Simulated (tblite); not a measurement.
# Frequency calculation of C₂H₇Cl₂Si₂

System: C₂H₇Cl₂Si₂, multiplicity 2, SMILES [SiH3]C[C](Cl)[SiH2]Cl.
Method: GFN2-xTB harmonic vibrations, gas phase (tblite 0.8.0).

It belongs to a series of runs on one base structure; here: H added to sp2 C.

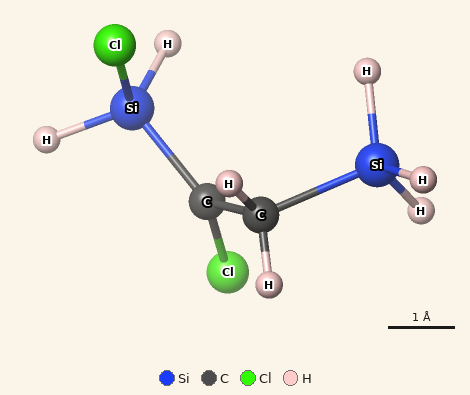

The structure (ball-and-stick view, seen at a tilt).

Results in brief

- outcome: converged
- total energy: −555.1650 eV
- zero-point energy: 46.7690 kcal/mol
- hardware: 1 CPU thread, shared host
- wall time: 0.55 s
- peak memory: 0.18 GiB

Input file
```
{"job": {"kind": "ir", "xc": "GFN2-xTB", "basis": "xTB"}, "charge": 0, "multiplicity": 2}
Si    -1.961790    -0.302243     0.320824
C     -0.503410     0.953654     0.099726
C      0.580493     0.390297    -0.704528
Cl     0.323087     0.393044    -2.407721
Si     2.067721    -0.534212    -0.091285
Cl     2.151823    -0.209797     1.903280
H     -2.514506    -0.590528    -1.001029
H     -1.427950    -1.510187     0.945413
H     -2.957998     0.347978     1.172214
H     -0.126594     1.210201     1.088718
H     -0.917945     1.850051    -0.364144
H      1.989846    -1.985667    -0.283723
H      3.292835    -0.012104    -0.695473
```

The first line tells a small driver script what to run in tblite; the rest is the geometry in Å.

Run as:
```bash
OMP_NUM_THREADS=1 python <driver script> task.json out
```

Output
```
mode    cm-1     km/mol
  1      27.9      2.24
  2      48.6      1.17
  3     104.3      1.17
  4     111.5      0.02
  5     128.8      4.29
  6     202.6      0.57
  7     286.5      5.60
  8     318.9      2.11
  9     480.2     57.60
 10     483.4     23.66
 11     506.4     39.40
 12     507.7     16.30
 13     535.1      3.06
 14     592.5     31.23
 15     669.4    105.67
 16     696.8    405.53
 17     752.0     62.94
 18     759.4    283.02
 19     775.9    259.10
 20     777.3    335.57
 21     801.1    164.41
 22     905.1     28.58
 23    1128.7     37.39
 24    1167.7     27.64
 25    1237.5     20.65
 26    1434.6      7.26
 27    2203.7    211.19
 28    2259.3    155.39
 29    2273.8    272.63
 30    2290.8    221.04
 31    2294.9    245.59
 32    2958.1     18.89
 33    2994.7     16.06
```

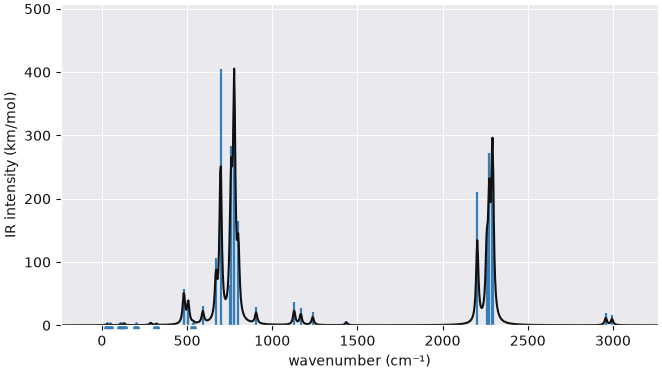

Harmonic infrared spectrum, unscaled: sticks (degenerate modes added up, dark ones marked on the axis) with a Lorentzian envelope of 16 cm⁻¹ full width, scaled to the tallest stick. 33 modes from 28 to 2995 cm⁻¹, none imaginary. The strongest line is at 697 cm⁻¹ (406 km/mol).

Hardware used: one thread of Arm Neoverse V1. The machine was shared with other jobs.
